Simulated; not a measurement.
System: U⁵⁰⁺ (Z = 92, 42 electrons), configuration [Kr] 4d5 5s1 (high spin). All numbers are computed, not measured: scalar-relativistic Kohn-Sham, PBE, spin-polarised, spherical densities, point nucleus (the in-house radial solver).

```
Z 92
configuration [Kr] 4d5 5s1 5p0 6s0
relativity scalar-relativistic
functional pbe,pbe
spin polarised
nucleus point
c 137.035999084
```

Wanted: the number of electrons inside radius r (solid) and the radial density 4πr²ρ (dashed).

The count levels off at 42 electrons. Half of them lie within 0.141 bohr, 90 % within 0.375 bohr and 99 % within 0.593 bohr. The radial density has minima at 0.0172, 0.0755 and 0.233 bohr, where the count stands at 1.8, 10.9 and 29.4; these part the shells that the density resolves.

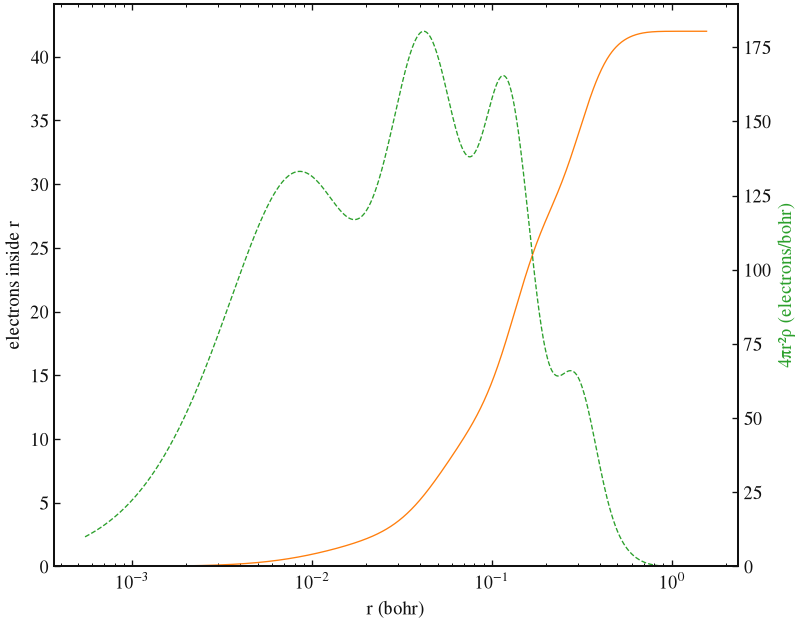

Timing: the run behind this took 0.18 s (wall time) on one thread (processor not recorded).
